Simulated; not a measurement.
# A thicker film of MgF2 (110) from three thinner ones

In a field along its normal an insulating film takes a dipole p. Written as a length, p/(ε₀AE), it should grow by 1 − 1/ε for each ångström added.

Set-up. Plane waves with PAW datasets (the program's set soft_2), PBEsol; rutile films relaxed at a bulk in-plane lattice constant near the measured one, then held in weak fields of both signs with a dipole correction (A is the cell's area, E the outer field).

| run | distance between the outer atoms (Å) | p/(ε₀AE) (Å) |
| --- | --- | --- |
| 2 units | 6.118 | 3.631 |
| 3 units | 9.134 | 5.269 |
| 4 units | 12.537 | 6.946 |
| 5 units | 15.762 | ? |

Q: Estimate the withheld value from the rows shown.

A least-squares line through the 3 rows shown has slope 0.5159 and intercept 0.5032; no row lies more than 0.054 Å off it. That slope means ε = 1/(1 − 0.5159) = 2.07. At 15.762 it gives 0.5159 × 15.762 + 0.5032 = 8.635 Å, beyond the rows fitted. Rounding and scatter of the rows alone allow about ±0.108 Å there.

The run itself gives 8.607 Å: a miss of −0.028 Å, or 0.3 % of the value. The length is met to within 1 %, though ε is more sensitive than the length: the two thickest films give ε = 2.06.

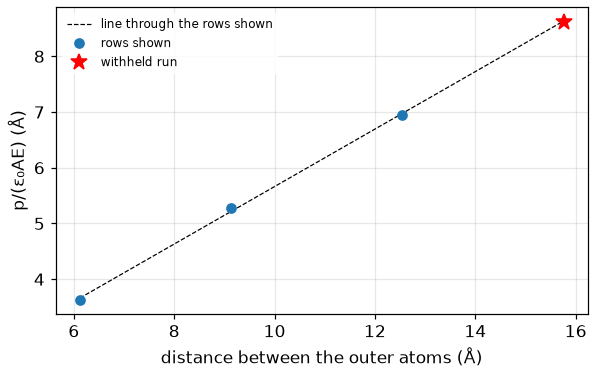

The fit and the withheld run.

Caveats: This is the electronic response alone. A unit is one step of the cut along the normal (a plane, a pair of planes or a cell), and the layers relax along it, away from their bulk spacing where the functional's lattice constant differs from the one held.

Measured cost of this study's runs, whether or not they are used above (PBEsol, MgF2, k-mesh 8×4×1, cutoff 420 eV), all on 4 threads of Arm Neoverse V1, shared host:

| run | atoms | runs | wall time |
| --- | --- | --- | --- |
| relaxation of atoms | 12 | 3 | 38 to 74 s each |
| SCF | 12 | 2 | 15 s each |
| relaxation of atoms | 18 | 1 | 2.5 min |
| SCF | 18 | 2 | 30 s each |
| relaxation of atoms | 24 | 3 | 2.2 to 4.4 min each |
| SCF | 24 | 2 | 53 s each |
| relaxation of atoms and DOS | 30 | 1 | 7.6 min |
| SCF | 30 | 2 | 82 to 83 s each |
| relaxation of atoms | 30 | 2 | 3 to 4.2 min each |
